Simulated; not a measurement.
# Mg3H2: what a guessed cell relaxes into

The task: take a trial cell of Mg3H2 to zero force and stress.

Method: DFT PBE, scalar-relativistic, plane waves, PAW.

2 further runs of the same task are left out: 1 that didn't finish, 1 set aside as unsound or not needed.

## 1. Starting point

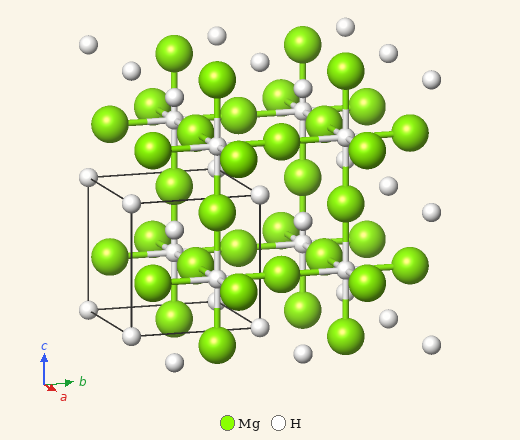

Start, viewed slightly off an axis; magnesium green, hydrogen white. 2×2×2 cells are drawn. Atoms on the faces are drawn again on the opposite ones.

Structure file:

```cif
data_structure
_symmetry_space_group_name_H-M 'Pm-3m'
_symmetry_Int_Tables_number 221
_cell_length_a 4.2412
_cell_length_b 4.2412
_cell_length_c 4.2412
_cell_angle_alpha 90.000
_cell_angle_beta 90.000
_cell_angle_gamma 90.000
_cell_volume 76.29
loop_
_atom_site_label
_atom_site_type_symbol
_atom_site_symmetry_multiplicity
_atom_site_Wyckoff_symbol
_atom_site_fract_x
_atom_site_fract_y
_atom_site_fract_z
_atom_site_occupancy
Mg1 Mg 3 c 0.00000 0.50000 0.50000 1
H1 H 1 a 0.00000 0.00000 0.00000 1
H2 H 1 b 0.50000 0.50000 0.50000 1
```

Recipe of the guess: random cell by space group and Wyckoff sites (Pm-3m, No. 221). Its size is a rough estimate.

## 2. The guess as it stands, on a coarse mesh

File input.yaml:

```yaml
crystal:
  lattice:
    - [4.24120934, 0.0, 0.0]
    - [0.0, 4.24120934, 0.0]
    - [0.0, 0.0, 4.24120934]
  atoms:
    - { symbol: Mg, position: [0.0, 0.5, 0.5] }
    - { symbol: Mg, position: [0.5, 0.0, 0.5] }
    - { symbol: Mg, position: [0.5, 0.5, 0.0] }
    - { symbol: H, position: [0.0, 0.0, 0.0] }
    - { symbol: H, position: [0.5, 0.5, 0.5] }
basis:
  ecutwfc: 420
kpoints:
  mp_grid: { grid: [4, 4, 4] }
hamiltonian:
  xc: pbe
scf:
  occupations: { method: gaussian, width: 0.1 }
  lower_state_search: "off"
output:
  forces: true
  stress: true
  eigenvalues: true
```

Run with:

```sh
> dft run input.yaml --threads 1 --pin off --max-ram 2048MiB --backend cpu --events-out ev --progress --plain --runs-dir out
```

Standard output, shortened:

```text
Warning: RAYON_NUM_THREADS=1 ignored (pool sized by the plan → 1); use --threads N
[...]
Pseudopotentials: kind: paw
Pseudopotential: Mg, paw, valence charge 10, recommended cutoff 420 eV (normal), Mg.paw
Pseudopotential: H, paw, valence charge 1, recommended cutoff 420 eV (normal), H.paw
Functional definition: PBE
[...]
Crystal: 5 atoms, lattice volume = 76.290 Å³
Basis set: ecut = 420 eV, 1503 PW (Γ), exchange–correlation on 60×60×60 points (8 copies of the dense FFT grid, shifted against one another)
Bands: 21, of which v1, the nominal top of the filled ones, is band 16 counted from 1 (15 counted from 0)
Symmetry: 48 space group operations
Space group: Pm-3m (ITA 221), of the structure as read, at distance tolerance 4.2e-5 Å
[...]
SCF converged after 6 iterations
Free energy (F): -5800.617869 eV
[...]
E sigma→0 (E₀):  -5800.611628 eV
Entropy (-TS):   -0.012484 eV (-2.497 meV/atom)
Fermi energy:    5.372020 eV
[...]
--- Forces (eV/Å), atoms counted from 1 ---
  atom   1  Mg     0.00000000     0.00000000     0.00000000
  atom   2  Mg    -0.00000000    -0.00000000    -0.00000000
  atom   3  Mg    -0.00000000    -0.00000000    -0.00000000
  atom   4  H     -0.00000000     0.00000000     0.00000000
  atom   5  H      0.00000000     0.00000000     0.00000000
[...]
--- Stress (GPa, compression-positive) ---
        3.091451       0.000000      -0.000000
        0.000000       3.091451       0.000000
       -0.000000       0.000000       3.091451
  P = ⅓ Tr σ = 3.0915 GPa (30.915 kbar)
--- Band table (eV; the first three rows and the last of 10) ---
[... band rows left out ...]
[...]
```

It took 0.81 s on 1 thread of Arm Neoverse V2, shared host; peak memory 0.27 GiB.

From the probe: pressure 3.1 GPa, largest force 0.00 eV/Å, gap on this mesh none (metal). A guess like this is first relaxed loosely on the coarse mesh.

## 3. Coarse relaxation

Edit input.yaml of step 2 so:

```diff
@@ -24 +24,6 @@
   eigenvalues: true
+relax:
+  adjacent_minimum: "off"
+  f_tol: 0.04
+  max_steps: 70
+  cell: { stress_tol: 0.4 }
```

Run with:

```sh
> dft run input.yaml --threads 1 --pin off --max-ram 2048MiB --backend cpu --events-out ev --progress --plain --runs-dir out
```

Standard output:

```text
Warning: RAYON_NUM_THREADS=1 ignored (pool sized by the plan → 1); use --threads N
Engine: dft, aarch64-unknown-linux-gnu
[... 4 set-up lines as earlier in the session ...]
  parameter kappa = 0.804
  parameter beta = 0.06672455060314922
  exchange = pbe_x(kappa = kappa, mu = beta*pi^2/3)
  correlation = pbe_c(beta = beta)
Crystal: 5 atoms, lattice volume = 76.290 Å³
Basis set: ecut = 420 eV, 1503 PW (Γ), exchange–correlation on 60×60×60 points (8 copies of the dense FFT grid, shifted against one another)
Bands: 21, of which v1, the nominal top of the filled ones, is band 16 counted from 1 (15 counted from 0)
[... 2 set-up lines as earlier in the session ...]
k-points: 10 of 64
Non-local potential: Mg, projectors of the file, l = 0: 3, l = 1: 2, l = 2: 1
Non-local potential: H, projectors of the file, l = 0: 2, l = 1: 1
PAW form: soft (Blöchl's): semilocal exchange-correlation on the pseudo side does not see the compensation charge
PAW one-centre angular grid: Mg, 110 points (default); XC on 64 Gauss nodes
PAW one-centre angular grid: H, 110 points (default); XC on 64 Gauss nodes
Initial density: superposition of atomic densities (neutral atoms: chi_scale 0, normalization atom), corrected by the library's trained network
Initial wavefunctions: pseudopotential atomic-orbital guess
Functional: x = pbe(κ = 0.804, μ = 0.2195149727645171), c = pbe(β = 0.06672455060314922)
SCF iter   1: F=—  HF=-5800.630391 eV  |F-HF|=—  |Δ(HF+E_count)|=         —  Δρ=4.50e-3  dr2=4.76e-2  ethr=1.77e-3  ⟨swp⟩=6.6  Hψ=1059  notcnv=0
preconditioner: auto → Resta (q_TF=auto, 2.361 Å⁻¹)  ε∞=4.4  [insulator: Δε(μ)=0.111 eV  Ē_g=6.546 eV  σ=0.100 eV  W_gap=0.56  n_scr=18 (ndim 8)  ℏωp=12.0 eV  f_vac=0.000  D(μ)=1.84/eV (n_scr^D=6)  ε∞_Penn≈4.4]
SCF iter   2: F=—  HF=-5800.619663 eV  |F-HF|=—  |Δ(HF+E_count)|=   1.07e-2  Δρ=2.03e-3  dr2=7.69e-3  ethr=1.49e-4  ⟨swp⟩=1.1  Hψ=291  notcnv=0  defer=1
preconditioner: auto → Kerker (q_TF=auto, 2.361 Å⁻¹)  [metal: Δε(μ)=0.042 eV  Ē_g=6.543 eV  σ=0.100 eV  W_gap=0.23  n_scr=18 (ndim 8)  ℏωp=12.0 eV  f_vac=0.000  D(μ)=2.39/eV (n_scr^D=18)]
SCF iter   3: F=—  HF=-5800.618172 eV  |F-HF|=—  |Δ(HF+E_count)|=   1.49e-3  Δρ=1.07e-3  dr2=1.26e-3  ethr=2.40e-5  ⟨swp⟩=1.9  Hψ=222  notcnv=0  defer=1
SCF iter   4: F=—  HF=-5800.617866 eV  |F-HF|=—  |Δ(HF+E_count)|=   3.06e-4  Δρ=1.54e-4  dr2=1.07e-5  ethr=3.93e-6  ⟨swp⟩=2.0  Hψ=235  notcnv=0  defer=1
SCF iter   5: F=—  HF=-5800.617869 eV  |F-HF|=—  |Δ(HF+E_count)|=   2.69e-6  Δρ=5.60e-5  dr2=1.64e-6  ethr=3.36e-8  ⟨swp⟩=2.0  Hψ=360  notcnv=0  defer=1
SCF iter   6: F=-5800.617869 eV  HF=-5800.617870 eV  |F-HF|=7.34e-9  |Δ(HF+E_count)|=   8.97e-7  Δρ=9.08e-6  dr2=9.24e-8  ethr=3.13e-10  ⟨swp⟩=4.7  Hψ=850  notcnv=0
SCF 1 converged in 6 iterations: F = -5800.617869 eV  dr2 = 9.24e-8
relax step   1: F+E_penalty+E_count = -5800.61786949 eV  Δ(F+E_penalty+E_count) = +0.000e0 eV  max|allowed force component| = 5.484e-29 eV/Å  Δτ_max = 0.0000 Å  P = +3.091 GPa  Ω = 76.290 Å³  (6 SCF iters, dr2 threshold 1.00e-7 eV, accepted)
Crystal: 5 atoms, lattice volume = 83.445 Å³
Basis set: ecut = 420 eV, 1647 PW (Γ), exchange–correlation on 60×60×60 points (8 copies of the dense FFT grid, shifted against one another)
Initial density: handed on by an earlier stage of this run
Initial wavefunctions: those handed on with the density
iter 1 solved again at ethr=5.09e-5 eV; its pass at ethr=3.10e-3 eV (dr2=1.63e-2 eV) is discarded
SCF iter   1: F=—  HF=-5800.679238 eV  |F-HF|=—  |Δ(HF+E_count)|=         —  Δρ=3.67e-3  dr2=1.64e-2  ethr=5.09e-5  ⟨swp⟩=1.0  Hψ=1149  notcnv=0
preconditioner: auto → Kerker (q_TF=auto, 2.326 Å⁻¹)  [metal: Δε(μ)=0.030 eV  Ē_g=6.160 eV  σ=0.100 eV  W_gap=0.17  n_scr=18 (ndim 8)  ℏωp=11.5 eV  f_vac=0.000  D(μ)=2.45/eV (n_scr^D=18)]
SCF iter   2: F=—  HF=-5800.674486 eV  |F-HF|=—  |Δ(HF+E_count)|=   4.75e-3  Δρ=1.91e-3  dr2=5.33e-3  ethr=5.09e-5  ⟨swp⟩=1.3  Hψ=215  notcnv=0
SCF iter   3: F=—  HF=-5800.672217 eV  |F-HF|=—  |Δ(HF+E_count)|=   2.27e-3  Δρ=3.69e-4  dr2=1.29e-4  ethr=1.67e-5  ⟨swp⟩=2.0  Hψ=249  notcnv=0
SCF iter   4: F=—  HF=-5800.672365 eV  |F-HF|=—  |Δ(HF+E_count)|=   1.48e-4  Δρ=9.76e-5  dr2=1.02e-5  ethr=4.04e-7  ⟨swp⟩=2.0  Hψ=234  notcnv=0
SCF iter   5: F=-5800.672364 eV  HF=-5800.672364 eV  |F-HF|=5.96e-8  |Δ(HF+E_count)|=   1.64e-6  Δρ=1.83e-5  dr2=3.78e-7  ethr=1.56e-9  ⟨swp⟩=4.9  Hψ=1006  notcnv=0
SCF 2 converged in 5 iterations: F = -5800.672364 eV  dr2 = 3.78e-7
relax step   2: F+E_penalty+E_count = -5800.67236380 eV  Δ(F+E_penalty+E_count) = -5.449e-2 eV  max|allowed force component| = 1.977e-29 eV/Å  Δτ_max = 0.0000 Å  P = -0.328 GPa  Ω = 83.445 Å³  energy of the carried Pulay correction = -1.967e-3 eV  (5 SCF iters, dr2 threshold 5.00e-7 eV, accepted)
Initial wavefunctions: pseudopotential atomic-orbital guess (no wavefunctions were taken with the density)
iter 1 solved again at ethr=2.33e-8 eV; its pass at ethr=3.10e-3 eV (dr2=7.47e-6 eV) is discarded
SCF iter   1: F=—  HF=-5800.674519 eV  |F-HF|=—  |Δ(HF+E_count)|=         —  Δρ=2.24e-4  dr2=3.38e-6  ethr=2.33e-8  ⟨swp⟩=3.4  Hψ=1616  notcnv=0
preconditioner: auto → Kerker (q_TF=auto, 2.326 Å⁻¹)  [metal: Δε(μ)=0.044 eV  Ē_g=6.182 eV  σ=0.100 eV  W_gap=0.24  n_scr=18 (ndim 8)  ℏωp=11.5 eV  f_vac=0.000  D(μ)=2.40/eV (n_scr^D=18)]
SCF iter   2: F=—  HF=-5800.674822 eV  |F-HF|=—  |Δ(HF+E_count)|=   3.03e-4  Δρ=1.15e-4  dr2=8.94e-7  ethr=1.06e-8  ⟨swp⟩=2.0  Hψ=249  notcnv=0
SCF iter   3: F=—  HF=-5800.674868 eV  |F-HF|=—  |Δ(HF+E_count)|=   4.56e-5  Δρ=6.31e-6  dr2=3.66e-8  ethr=2.79e-9  ⟨swp⟩=2.0  Hψ=252  notcnv=0
SCF iter   4: F=—  HF=-5800.674868 eV  |F-HF|=—  |Δ(HF+E_count)|=   2.52e-8  Δρ=2.36e-6  dr2=7.14e-9  ethr=1.14e-10  ⟨swp⟩=2.6  Hψ=324  notcnv=0
SCF iter   5: F=-5800.674868 eV  HF=-5800.674868 eV  |F-HF|=7.19e-11  |Δ(HF+E_count)|=   2.51e-9  Δρ=7.41e-7  dr2=4.45e-10  ethr=1.00e-11  ⟨swp⟩=4.0  Hψ=621  notcnv=0
SCF 3 converged in 5 iterations: F = -5800.674868 eV  dr2 = 4.45e-10
relax step   3: F+E_penalty+E_count = -5800.67486764 eV  Δ(F+E_penalty+E_count) = -2.504e-3 eV  max|allowed force component| = 7.502e-30 eV/Å  Δτ_max = 0.0000 Å  P = -0.304 GPa  Ω = 83.445 Å³  stress off target by 3.04e-1 GPa  SCF on the basis re-selected at this cell (its energy is not comparable with the rows above)  (5 SCF iters)
basis re-selected at this cell: Δ(F+E_penalty+E_count) = -2.504e-3 eV, ΔP = +0.024 GPa vs the last step (what re-selecting the basis moved, of the pressure what is left beyond the Pulay correction that the steps carried, after the strain that the cell walked since its last selection, with what the two solves' SCF thresholds leave and, on support functions, any second-order correction that the steps lacked; it is no measure of the basis error at this ecutwfc). This SCF's stress stands 3.04e-1 GPa from its target on what of the cell is left free (relax.cell.stress_tol is 4.00e-1 GPa) and its largest allowed force component is 7.50e-30 eV/Å (relax.f_tol is 4.00e-2 eV/Å): within both
SCF converged after 5 iterations
Free energy (F): -5800.674868 eV
Harris-Foulkes:  -5800.674868 eV  (|F-HF|=7.19e-11)
Internal energy: -5800.662889 eV  (E = F + TS)
E sigma→0 (E₀):  -5800.668879 eV
Entropy (-TS):   -0.011978 eV (-2.396 meV/atom)
Fermi energy:    4.592025 eV
--- Per-component energies (eV) ---
  E_band       = -1113.832953
  E_kinetic    = 248.521767
  E_local      = -5169.480572  (includes V_loc(G=0)·N_el)
  E_nonlocal   = 291.019398
  E_hartree    = 1867.713754
  E_xc         = -101.571945
  E_vxc        = -131.127415  (∫ρ·V_xc dr)
  E_paw        = -879.509026  (= ΣΔE_a)
  E_vpaw       = -88.192568  (= ΣTr[D̂ρ^β])
  E_aug_tail   = -0.001973  (compensation charges beyond the density's cutoff)
  E_ewald      = -2057.354292
  E_smearing   = -0.011978  (= −TS)
  E_closure    = 0.000000  (closes the sum)
  Σ components = -5800.674868   (vs F -5800.674868, Δ=0.00e0)
--- Forces (eV/Å), atoms counted from 1 ---
  atom   1  Mg     0.00000000     0.00000000     0.00000000
  atom   2  Mg    -0.00000000     0.00000000     0.00000000
  atom   3  Mg    -0.00000000     0.00000000     0.00000000
  atom   4  H     -0.00000000     0.00000000     0.00000000
  atom   5  H     -0.00000000     0.00000000    -0.00000000
  max |Σ_I F_I| component: 2.03e-29 eV/Å
--- Stress (GPa, compression-positive) ---
       -0.304099      -0.000000      -0.000000
       -0.000000      -0.304099      -0.000000
       -0.000000      -0.000000      -0.304099
  P = ⅓ Tr σ = -0.3041 GPa (-3.041 kbar)
--- Band table (eV; the first three rows and the last of 10) ---
  k-point 0: bands = ["-71.7289", "-71.7243", "-71.7243", "-38.4999", "-38.4999", "-38.4999", "-38.4844", "-38.4844", "-38.4844", "-38.4677", "-38.4677", "-38.4677", "-3.6031", "1.1792", "4.9893", "4.9893", "4.9893", "6.4153", "6.4153", "7.0205", "11.8890"]
  k-point 1: bands = ["-71.7284", "-71.7249", "-71.7243", "-38.4975", "-38.4975", "-38.4959", "-38.4851", "-38.4851", "-38.4845", "-38.4721", "-38.4694", "-38.4694", "-3.2495", "0.5244", "3.9533", "5.3890", "5.3890", "6.1724", "6.8860", "9.2384", "9.2384"]
  k-point 2: bands = ["-71.7274", "-71.7259", "-71.7243", "-38.4942", "-38.4942", "-38.4890", "-38.4866", "-38.4866", "-38.4847", "-38.4794", "-38.4712", "-38.4712", "-2.7120", "-0.4262", "4.2971", "5.0367", "6.1574", "6.1574", "7.5820", "7.5820", "7.8935"]
  k-point 9: bands = ["-71.7259", "-71.7259", "-71.7259", "-38.5067", "-38.4995", "-38.4995", "-38.4995", "-38.4741", "-38.4741", "-38.4741", "-38.4656", "-38.4656", "-1.6403", "1.8836", "3.4764", "3.4764", "3.4764", "4.1174", "4.1174", "4.1174", "12.6505"]
--- Relaxed structure (2 steps of the walk, 2 accepted, 1 SCFs on fresh bases) ---
  F+E_penalty+E_count = -5800.67486764 eV   max|allowed force component| = 7.502e-30 eV/Å   (the final SCF, on the basis selected at the relaxed cell)
  cell:  # Å, volume = 83.4449 Å³
    - [4.369850775730376, -1.1555579666323415e-33, 1.5407439555097887e-33]
    - [-1.1555579666323415e-33, 4.369850775730376, -2.5679065925163143e-34]
    - [1.5407439555097887e-33, -2.5679065925163143e-34, 4.369850775730376]
  atoms:
    - { symbol: Mg, position: [-1.3055353193467469e-35, 0.5, 0.5] }
    - { symbol: Mg, position: [0.5, -2.4786250265858543e-35, 0.5] }
    - { symbol: Mg, position: [0.5, 0.5, -4.540992415119082e-36] }
    - { symbol: H, position: [-1.305535319346746e-35, 2.6489122421528177e-36, 1.0595648968611274e-35] }
    - { symbol: H, position: [0.5, 0.5, 0.5] }
```

Wall time 2.6 s (1 thread of Arm Neoverse V2, shared host); peak memory 0.29 GiB.

Relaxation path:

```
step  energy from step 1 (eV/cell)  largest force component (eV/Å)  pressure (GPa)  volume (Å³)
   1                        0.0000                          0.0000            3.09        76.29
   2                       -0.0545                          0.0000           -0.33        83.44
   3                       -0.0570                          0.0000           -0.30        83.44
```

Step 1 is the start. Step 3 repeats the geometry before it on a plane-wave basis chosen anew for that cell, so its energy need not be comparable with the rows above.

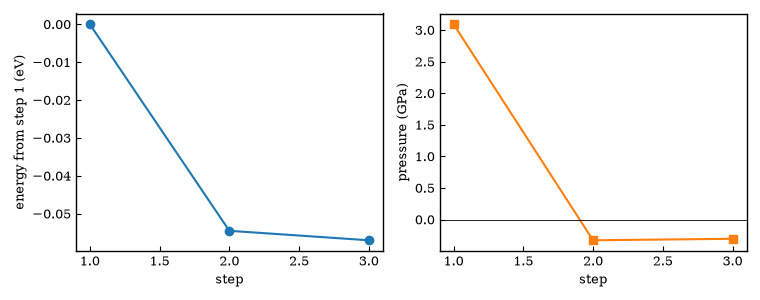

Energy and pressure along the relaxation.

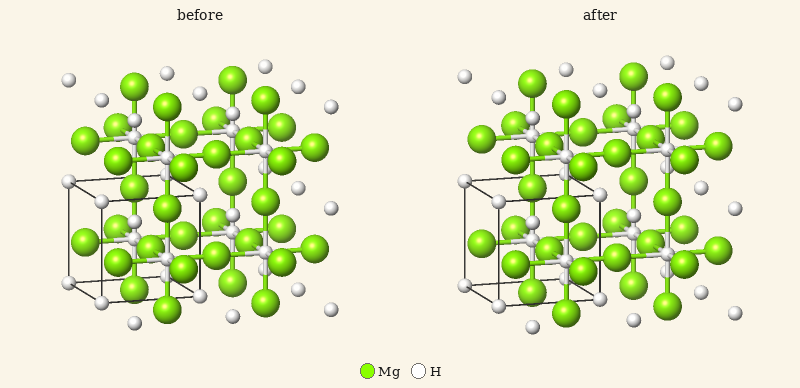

Before and after, at one scale.

|  | before | after | change |
| --- | --- | --- | --- |
| a (Å) | 4.241 | 4.370 | +3.0 % |
| b (Å) | 4.241 | 4.370 | +3.0 % |
| c (Å) | 4.241 | 4.370 | +3.0 % |
| volume (Å³/atom) | 15.26 | 16.69 | +9.4 % |
| shortest distance (Å) | 2.121 | 2.185 | +3.0 % |
| space group (0.01 Å) | Pm-3m | Pm-3m | same |

Forces and stress were held to the start's 48 operations: a distortion of lower symmetry was not tested.

## 4. Relaxation on the finer mesh

The end of the coarse run is made exact in the group found at a tolerance of 0.06 Å and reduced to its primitive cell.

File input.yaml:

```yaml
crystal:
  lattice:
    - [4.3698507757, 0.0, 0.0]
    - [0.0, 4.3698507757, 0.0]
    - [0.0, 0.0, 4.3698507757]
  atoms:
    - { symbol: Mg, position: [0.0, 0.5, 0.5] }
    - { symbol: Mg, position: [0.5, 0.0, 0.5] }
    - { symbol: Mg, position: [0.5, 0.5, 0.0] }
    - { symbol: H, position: [0.0, 0.0, 0.0] }
    - { symbol: H, position: [0.5, 0.5, 0.5] }
basis:
  ecutwfc: 420
kpoints:
  mp_grid: { grid: [8, 8, 8] }
hamiltonian:
  xc: pbe
scf:
  occupations: { method: gaussian, width: 0.1 }
output:
  forces: true
  stress: true
  eigenvalues: true
relax:
  adjacent_minimum: "off"
  f_tol: 0.01
  max_steps: 80
  cell: { stress_tol: 0.05 }
```

Run with:

```sh
> dft run input.yaml --threads 1 --pin off --max-ram 2048MiB --backend cpu --events-out ev --progress --plain --runs-dir out
```

Standard output, shortened:

```text
Warning: RAYON_NUM_THREADS=1 ignored (pool sized by the plan → 1); use --threads N
[...]
[... 4 set-up lines as earlier in the session ...]
[...]
Crystal: 5 atoms, lattice volume = 83.445 Å³
[...]
  cell:  # Å, volume = 81.4103 Å³
    - [4.334041553535212, 3.209883240645393e-34, 3.851859888774472e-34]
    - [3.209883240645393e-34, 4.334041553535212, 0.0]
    - [1.2839532962581572e-34, 0.0, 4.334041553535212]
  atoms:
    - { symbol: Mg, position: [-1.4231947720175522e-36, 0.5, 0.5] }
    - { symbol: Mg, position: [0.5, 5.394367281635925e-37, 0.5] }
    - { symbol: Mg, position: [0.5, 0.5, -3.902308245961741e-37] }
    - { symbol: H, position: [-3.718670211026816e-36, -8.378485351783419e-37, 4.131855789912651e-37] }
    - { symbol: H, position: [0.5, 0.5, 0.5] }
```

Run time: 9.3 s. Hardware: 1 thread of Arm Neoverse V2, shared host; peak memory 0.34 GiB.

Relaxation path:

```
step  E - E(step 1) (eV/cell)  largest force component (eV/Å)  pressure (GPa)  volume (Å³)
   1                   0.0000                          0.0000           -0.79        83.44
   2                  -0.0057                          0.0000            0.09        81.18
   3                  -0.0057                          0.0000            0.00        81.41
   4                  -0.0051                          0.0000           -0.01        81.41
```

Step 1 is the start. Step 4 repeats the geometry before it on a plane-wave basis chosen anew for that cell, so its energy need not be comparable with the rows above.

|  | before | after | change |
| --- | --- | --- | --- |
| a (Å) | 4.370 | 4.334 | -0.8 % |
| b (Å) | 4.370 | 4.334 | -0.8 % |
| c (Å) | 4.370 | 4.334 | -0.8 % |
| volume (Å³/atom) | 16.69 | 16.28 | -2.4 % |
| shortest distance (Å) | 2.185 | 2.167 | -0.8 % |
| space group (0.01 Å) | Pm-3m | Pm-3m | same |

Forces and stress were held to the start's 48 operations: a distortion of lower symmetry was not tested.

## 5. Second relaxation, mesh chosen anew

Edit input.yaml of step 4 so:

```diff
@@ -2,5 +2,5 @@
   lattice:
-    - [4.3698507757, 0.0, 0.0]
-    - [0.0, 4.3698507757, 0.0]
-    - [0.0, 0.0, 4.3698507757]
+    - [4.3340415535, 0.0, 0.0]
+    - [0.0, 4.3340415535, 0.0]
+    - [0.0, 0.0, 4.3340415535]
   atoms:
@@ -14,3 +14,3 @@
 kpoints:
-  mp_grid: { grid: [8, 8, 8] }
+  mp_grid: { grid: [10, 10, 10] }
 hamiltonian:
```

Run with:

```sh
> dft run input.yaml --threads 1 --pin off --max-ram 2048MiB --backend cpu --events-out ev --progress --plain --runs-dir out
```

Standard output, shortened:

```text
Warning: RAYON_NUM_THREADS=1 ignored (pool sized by the plan → 1); use --threads N
[...]
[... 4 set-up lines as earlier in the session ...]
[...]
Crystal: 5 atoms, lattice volume = 81.410 Å³
[...]
  F+E_penalty+E_count = -5800.65787368 eV   max|allowed force component| = 4.636e-29 eV/Å   (the final SCF, on the basis selected at the relaxed cell)
  cell:  # Å, volume = 81.4103 Å³
    - [4.3340415535, 0.0, 0.0]
    - [0.0, 4.3340415535, 0.0]
    - [0.0, 0.0, 4.3340415535]
  atoms:
    - { symbol: Mg, position: [0.0, 0.5, 0.5] }
    - { symbol: Mg, position: [0.5, 0.0, 0.5] }
    - { symbol: Mg, position: [0.5, 0.5, 0.0] }
    - { symbol: H, position: [0.0, 0.0, 0.0] }
    - { symbol: H, position: [0.5, 0.5, 0.5] }
```

It took 7.9 s on 1 thread of Arm Neoverse V2, shared host; peak memory 0.35 GiB.

The steps of the relaxation:

| step | energy from step 1 (eV/cell) | largest force component (eV/Å) | pressure (GPa) | volume (Å³) |
| --- | --- | --- | --- | --- |
| 1 | 0.0000 | 0.0000 | 0.04 | 81.41 |
| 2 | 0.0000 | 0.0000 | 0.04 | 81.41 |

Step 1 is the start. Step 2 repeats the geometry before it on a plane-wave basis chosen anew for that cell, so its energy need not be comparable with the rows above.

|  | before | after | change |
| --- | --- | --- | --- |
| a (Å) | 4.334 | 4.334 | 0.0 % |
| b (Å) | 4.334 | 4.334 | 0.0 % |
| c (Å) | 4.334 | 4.334 | 0.0 % |
| volume (Å³/atom) | 16.28 | 16.28 | 0.0 % |
| shortest distance (Å) | 2.167 | 2.167 | 0.0 % |
| space group (0.01 Å) | Pm-3m | Pm-3m | same |

The run keeps the 48 symmetry operations of the start, so it could not have lowered the symmetry.

(Part 1 of 4 ends here.)
